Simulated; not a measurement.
## GeAt$_{2}$: single-point calculation

The run: single-point calculation of GeAt$_{2}$ (P-3m1, 3 atoms in the cell). Method and program: DFT, LDA, plane waves, PAW, no spin polarisation.

The structure was built on a prototype by a generator; it need not be a known phase. Figures and captions count atoms from 1; the log counts them from 0 in places.

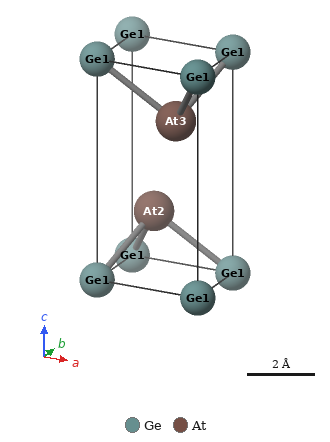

*The structure (ball-and-stick view of the cell of the calculation, seen slightly off an axis; atoms are numbered from 1 in the order of the input).*

Near neighbours in the crystal (not all of them lie inside the picture): Ge has 6 At at 3.04 Å; At has 3 Ge at 3.04 Å.

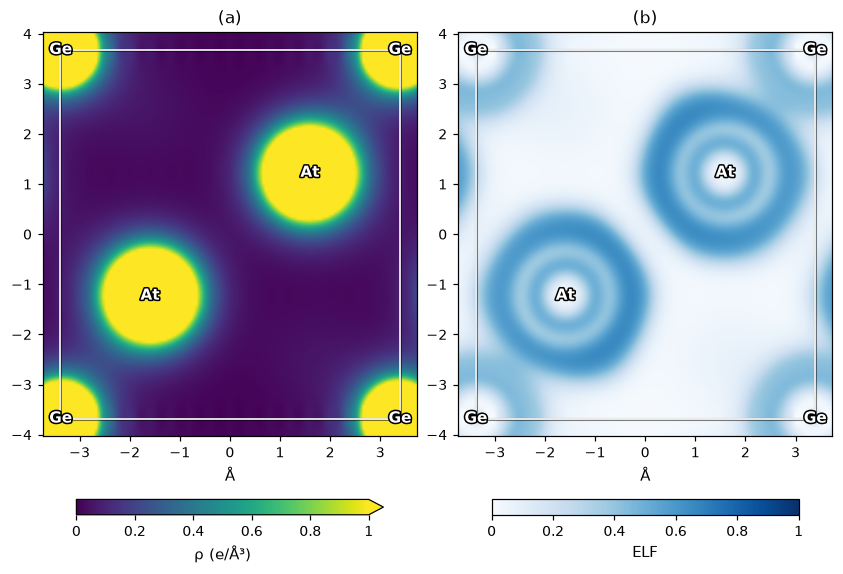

*(a) valence charge density (pseudo); (b) electron localisation function on the (110) plane of the conventional cell.*

The plane passes through Ge and At nuclei. Ge–At (3.04 Å): ρ at the midpoint is about 0.26 e/Å³; the ELF is about 0.50 at the midpoint. The density dies away to nearly zero in the voids. Core electrons are frozen (PAW), so the fields are smoothed inside the atomic spheres.

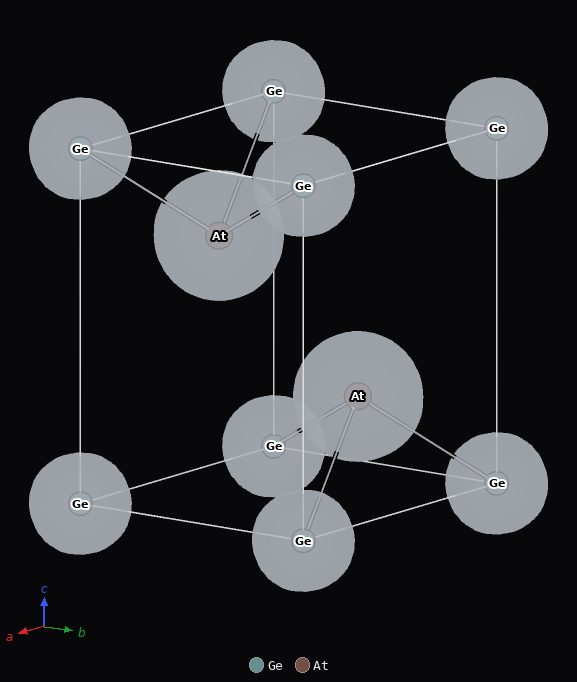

*Isosurface of the valence charge density (pseudo) at 0.5 e/Å³ (grey), seen at an oblique angle. Sticks mark near contacts. The outline is the cell set on symmetry axes.*

At this value the density breaks into separate islands; it holds about 80 % of the electrons treated as valence (semicore included). It is pinched off along the Ge–At (3.04 Å) contacts. On the grid the lowest density along these lines, outside the cores, is 0.24 e/Å³ (Ge–At, 3.04 Å).

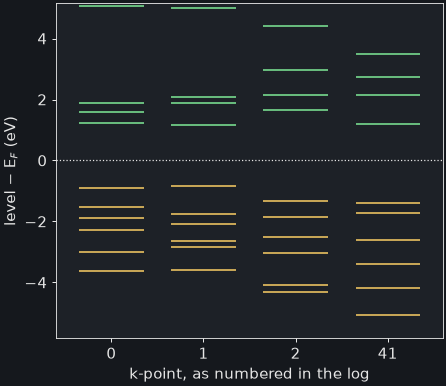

*Kohn–Sham levels near the Fermi level (dotted) at the few k-points that the log prints; levels within 0.02 eV of each other stand side by side.*

Among these points the highest filled and lowest empty levels are 1.99 eV apart; the gap on the full mesh, 1.44 eV, has an edge at a point that isn't printed.

The input and output of the run follow.

**Input file**
```yaml
crystal:
  lattice:
    - [4.246037656067, 7.886734378544e-11, 0.0]
    - [-2.123018828102, 3.67717647554, 0.0]
    - [0.0, 0.0, 6.769558366]
  atoms:
    - { symbol: Ge, position: [0.0, 0.0, 0.0] }
    - { symbol: At, position: [0.3333333333333, 0.6666666666667, 0.2644028769] }
    - { symbol: At, position: [0.6666666666667, 0.3333333333333, 0.7355971231] }
basis:
  ecutwfc: 600
  ecutrho_ratio: 5
kpoints:
  mp_grid: { grid: [6, 6, 4], shift: [0.5, 0.5, 0.5] }
hamiltonian:
  xc: lda
scf:
  occupations: { method: gaussian, width: 0.05 }
output:
  forces: true
  stress: true
  write_density: true
  write_potential: true
  elf: true
  volumetric_format: npy
```

Run as:
```bash
dft run input.yaml --threads 4 --pin off --max-ram 4096MiB --backend cpu --events-out ev --progress --plain --runs-dir out
```

**Log**
```
Warning: basis.ecutwfc = 600 eV is below the records' recommended 620 eV, and the density's cutoff is lower with it unless basis.ecutrho_ratio is high enough to keep the records' density cutoff: compare with a run at a higher cutoff
Warning: crystal.symmetry: narrowed to the stabiliser of the k-point mesh — unitary ops 12 → 4; excluded 8 operations that carry a point of the 6×6×4 mesh (shift [0.5, 0.5, 0.5]) off the mesh (the run samples exactly the mesh kpoints.mp_grid names, as under crystal.symmetry.detect: false, and its converged state has the mesh's symmetry, not the crystal's; ε∞, the Born charges and the force constants of a linear response (`dielectric:` by the response, `phonons.method: dfpt`) are averaged over those of the crystal's operations that the state keeps within a tolerance, where `mesh_tensors`, `unaveraged_element` or `gamma_mean_max_change_ev_ang2` stands beside them; a row that `dielectric.field_direction` solves alone is averaged likewise, with nothing beside; a Γ-centred mesh of equal divisions is mapped onto itself by every operation and keeps the whole group, as does a half-shifted one under kpoints.further_shifts: images)
Engine: dft, aarch64-unknown-linux-gnu
Pseudopotentials: kind: paw
Pseudopotential: Ge, paw, valence charge 14, recommended cutoff 420 eV (normal), Ge.paw
Pseudopotential: At, paw, valence charge 25, recommended cutoff 620 eV (normal), At.paw
Functional definition: SPW92
  exchange = slater_x
  correlation = pw_c
Crystal: 3 atoms, lattice volume = 105.696 Å³
Basis set: ecut = 600 eV, 3561 PW (Γ)
Bands: 39, of which v1, the nominal top of the filled ones, is band 32 counted from 1 (31 counted from 0)
Symmetry: 4 space group operations
k-points: 42 of 144
Non-local potential: Ge, projectors of the file, l = 0: 2, l = 1: 2, l = 2: 3, l = 3: 1
Non-local potential: At, projectors of the file, l = 0: 3, l = 1: 3, l = 2: 3, l = 3: 2
PAW form: soft (Blöchl's): semilocal exchange-correlation on the pseudo side does not see the compensation charge
PAW frozen core: Ge, regenerated for the run's functional, and the local potential with it (the file was generated under x = pbe(κ = 0.804, μ = 0.2195149727645171), c = pbe(β = 0.06672455060314922))
PAW frozen core: At, regenerated for the run's functional, and the local potential with it (the file was generated under x = pbe(κ = 0.804, μ = 0.2195149727645171), c = pbe(β = 0.06672455060314922))
PAW one-centre angular grid: Ge, 590 points (default); XC on 64 Gauss nodes
PAW one-centre angular grid: At, 590 points (default); XC on 64 Gauss nodes
Initial density: superposition of atomic densities (chi_scale 0.1, normalization cell, long waves kept (reshape's long-wave potential 0.04 eV rms))
Initial wavefunctions: pseudopotential atomic-orbital guess
Functional: x = slater, c = lda
SCF iter   1: F=—  HF=-39070.093296 eV  |F-HF|=—  |Δ(HF+E_count)|=         —  Δρ=1.37e-2  dr2=6.77e-1  ethr=3.10e-3  ⟨swp⟩=7.1  Hψ=6507  notcnv=0
preconditioner: auto → Resta (q_TF=auto, 2.509 Å⁻¹)  ε∞=3.0  [insulator: Δε(μ)=1.274 eV  Ē_g=10.720 eV  σ=0.050 eV  W_gap=1.00  n_scr=22 (ndim 8)  ℏωp=15.3 eV  f_vac=0.070  D(μ)=0.00/eV (n_scr^D=0)  ε∞_Penn≈3.0]
SCF iter   2: F=—  HF=-39069.954362 eV  |F-HF|=—  |Δ(HF+E_count)|=   1.39e-1  Δρ=5.30e-3  dr2=2.17e-2  ethr=1.06e-3  ⟨swp⟩=3.0  Hψ=2370  notcnv=0  defer=112
SCF iter   3: F=—  HF=-39069.950917 eV  |F-HF|=—  |Δ(HF+E_count)|=   3.44e-3  Δρ=2.81e-3  dr2=6.18e-3  ethr=3.39e-5  ⟨swp⟩=2.0  Hψ=2069  notcnv=0  defer=112
SCF iter   4: F=—  HF=-39069.950519 eV  |F-HF|=—  |Δ(HF+E_count)|=   3.97e-4  Δρ=6.59e-4  dr2=3.41e-4  ethr=9.65e-6  ⟨swp⟩=2.0  Hψ=2010  notcnv=0  defer=112
SCF iter   5: F=—  HF=-39069.950399 eV  |F-HF|=—  |Δ(HF+E_count)|=   1.21e-4  Δρ=1.64e-4  dr2=2.34e-5  ethr=5.33e-7  ⟨swp⟩=2.0  Hψ=2114  notcnv=0  defer=112
SCF iter   6: F=—  HF=-39069.950239 eV  |F-HF|=—  |Δ(HF+E_count)|=   1.60e-4  Δρ=4.45e-5  dr2=1.94e-6  ethr=3.66e-8  ⟨swp⟩=2.2  Hψ=2281  notcnv=0  defer=112
SCF iter   7: F=—  HF=-39069.950239 eV  |F-HF|=—  |Δ(HF+E_count)|=   7.62e-7  Δρ=9.90e-6  dr2=1.35e-7  ethr=3.04e-9  ⟨swp⟩=2.0  Hψ=1998  notcnv=0  defer=112
SCF iter   8: F=-39069.950239 eV  HF=-39069.950239 eV  |F-HF|=5.75e-10  |Δ(HF+E_count)|=   8.98e-8  Δρ=2.88e-6  dr2=7.74e-9  ethr=1.56e-10  ⟨swp⟩=16.3  Hψ=12130  notcnv=0
SCF 1 converged in 8 iterations: F = -39069.950239 eV  dr2 = 7.74e-9
  greatest PAW one-centre occupation: 1.000 electrons in one spin orbital (limit 2), on the At atom at site 2 (counted from 0), in its partial waves of l = 0
SCF converged after 8 iterations
Free energy (F): -39069.950239 eV
Harris-Foulkes:  -39069.950239 eV  (|F-HF|=5.75e-10)
Internal energy: -39069.950239 eV  (E = F + TS)
E sigma→0 (E₀):  -39069.950239 eV
Fermi energy:    9.132216 eV
--- Per-component energies (eV) ---
  E_band       = -2553.440943
  E_kinetic    = 1858.135940
  E_local      = -18648.888532  (includes V_loc(G=0)·N_el)
  E_nonlocal   = 4450.547635
  E_hartree    = 6303.383116
  E_xc         = -589.816982
  E_vxc        = -670.378357  (∫ρ·V_xc dr)
  E_paw        = -23711.754043  (= ΣΔE_a)
  E_vpaw       = -2149.627607  (= ΣTr[D̂ρ^β])
  E_aug_tail   = -0.000084  (compensation charges beyond the density's cutoff)
  E_ewald      = -8735.003772
  E_core_change = 3.446483  (= ΣΔE_core)
  E_smearing   = -0.000000  (= −TS)
  E_closure    = -0.000000  (closes the sum)
  Σ components = -39069.950239   (vs F -39069.950239, Δ=0.00e0)
--- Forces (eV/Å), atoms counted from 1 ---
  atom   1  Ge     0.00000000    -0.00000000     0.00000000
  atom   2  At    -0.00360046     0.00207872    -0.01710287
  atom   3  At     0.00360046    -0.00207872     0.01710287
  max |Σ_I F_I| component: 0.00e0 eV/Å
--- Stress (GPa, compression-positive) ---
       -0.092326       0.027606      -0.004205
        0.027606      -0.060450       0.002427
       -0.004205       0.002427      -0.001438
  P = ⅓ Tr σ = -0.0514 GPa (-0.514 kbar)
--- Band table (eV; the first three rows and the last of 42) ---
  k-point 0: bands = ["-172.6635", "-172.6635", "-102.8685", "-102.8685", "-102.8599", "-102.8599", "-102.8584", "-102.8584", "-25.9183", "-25.9175", "-25.9164", "-25.9155", "-25.9137", "-25.9131", "-25.9063", "-25.9058", "-25.9056", "-25.9053", "-16.1159", "-16.1149", "-16.1107", "-16.1086", "-16.1086", "-6.7102", "-6.1191", "0.6744", "5.4994", "6.1183", "6.8676", "7.2525", "7.5933", "8.2341", "10.3676", "10.7265", "11.0165", "14.1929", "14.8039", "15.0713", "15.4718"]
  k-point 1: bands = ["-172.6635", "-172.6635", "-102.8685", "-102.8685", "-102.8599", "-102.8599", "-102.8584", "-102.8584", "-25.9177", "-25.9175", "-25.9161", "-25.9154", "-25.9144", "-25.9133", "-25.9065", "-25.9059", "-25.9054", "-25.9051", "-16.1159", "-16.1149", "-16.1107", "-16.1086", "-16.1086", "-6.5638", "-6.2981", "0.8264", "5.5300", "6.3095", "6.5001", "7.0470", "7.3702", "8.2933", "10.2867", "11.0061", "11.2166", "14.1505", "14.5631", "15.4520", "15.7813"]
  k-point 2: bands = ["-172.6635", "-172.6635", "-102.8685", "-102.8685", "-102.8599", "-102.8599", "-102.8584", "-102.8584", "-25.9187", "-25.9178", "-25.9160", "-25.9147", "-25.9135", "-25.9134", "-25.9060", "-25.9055", "-25.9041", "-25.9036", "-16.1177", "-16.1149", "-16.1102", "-16.1086", "-16.1077", "-6.4471", "-6.0206", "0.5586", "4.8324", "5.0614", "6.1111", "6.6128", "7.2892", "7.7922", "10.7811", "11.2787", "12.0999", "13.5345", "14.8319", "15.5045", "16.3670"]
  k-point 41: bands = ["-172.6635", "-172.6635", "-102.8685", "-102.8685", "-102.8599", "-102.8599", "-102.8584", "-102.8584", "-25.9189", "-25.9177", "-25.9165", "-25.9144", "-25.9138", "-25.9124", "-25.9063", "-25.9058", "-25.9028", "-25.9025", "-16.1188", "-16.1148", "-16.1102", "-16.1086", "-16.1069", "-6.2401", "-5.9994", "0.4478", "4.0724", "4.9380", "5.7353", "6.5153", "7.4035", "7.7316", "10.3134", "11.2668", "11.8691", "12.6254", "16.7907", "17.0952", "17.3579"]
```

**File rho_z.tsv**
```
# z_ang	rho[e/angstrom^3]
# format = dft-planar-average/11
# lattice	4.246037656	0.000000000	0.000000000
# lattice	-2.123018828	3.677176476	0.000000000
# lattice	0.000000000	0.000000000	6.769558366
# sites	3
# site	32	0.000000000	0.000000000	0.000000000
# site	85	-0.000000000	2.451450984	1.789890707
# site	85	2.123018828	1.225725492	4.979667659
0.000000	1.225771e0
0.105774	1.108344e0
0.211549	8.372630e-1
0.317323	5.655426e-1
0.423097	3.811242e-1
0.528872	2.842387e-1
0.634646	2.424951e-1
0.740420	2.310741e-1
0.846195	2.399148e-1
0.951969	2.685040e-1
1.057743	3.248309e-1
1.163518	4.281600e-1
1.269292	5.991352e-1
1.375067	8.400275e-1
1.480841	1.123370e0
1.586615	1.396143e0
1.692390	1.592628e0
1.798164	1.655195e0
1.903938	1.562741e0
2.009713	1.343744e0
2.115487	1.058857e0
2.221261	7.724658e-1
2.327036	5.334740e-1
2.432810	3.637726e-1
2.538584	2.564810e-1
2.644359	1.897646e-1
2.750133	1.450113e-1
2.855907	1.129401e-1
2.961682	8.958673e-2
3.067456	7.291878e-2
3.173230	6.174878e-2
3.279005	5.532492e-2
3.384779	5.322891e-2
3.490554	5.532492e-2
3.596328	6.174878e-2
3.702102	7.291878e-2
3.807877	8.958673e-2
3.913651	1.129401e-1
4.019425	1.450113e-1
4.125200	1.897646e-1
4.230974	2.564810e-1
4.336748	3.637726e-1
4.442523	5.334740e-1
4.548297	7.724658e-1
4.654071	1.058857e0
4.759846	1.343744e0
4.865620	1.562741e0
4.971394	1.655195e0
5.077169	1.592628e0
5.182943	1.396143e0
5.288717	1.123370e0
5.394492	8.400275e-1
5.500266	5.991352e-1
5.606041	4.281600e-1
5.711815	3.248309e-1
5.817589	2.685040e-1
5.923364	2.399148e-1
6.029138	2.310741e-1
6.134912	2.424951e-1
6.240687	2.842387e-1
6.346461	3.811242e-1
6.452235	5.655426e-1
6.558010	8.372630e-1
6.663784	1.108344e0
```

**Key numbers**

| quantity | value |
| --- | --- |
| outcome | converged |
| space group (tolerance 0.01 Å) | P-3m1 (164) |
| electrons treated | 64 |
| free energy | −39069.9502 eV |
| Fermi energy | 9.132 eV |
| gap on the k-point mesh | 1.44 eV |
| pressure | −0.05 GPa |
| largest force (length of the vector) | 0.018 eV/Å |
| hardware | 4 threads of Arm Neoverse N1, 16 GiB of memory available, shared host |
| wall time | 8.1 s (CPU time 31 s) |
| peak memory | 0.6 GiB |

**Notes**

Settings chosen away from the usual ones: kpoints.mp_grid.shift = [0.5, 0.5, 0.5]. The program warns: the cutoff is below the recommended one; the k-point mesh lowers the symmetry that the run can use. Spin–orbit coupling is left out, which matters for At.
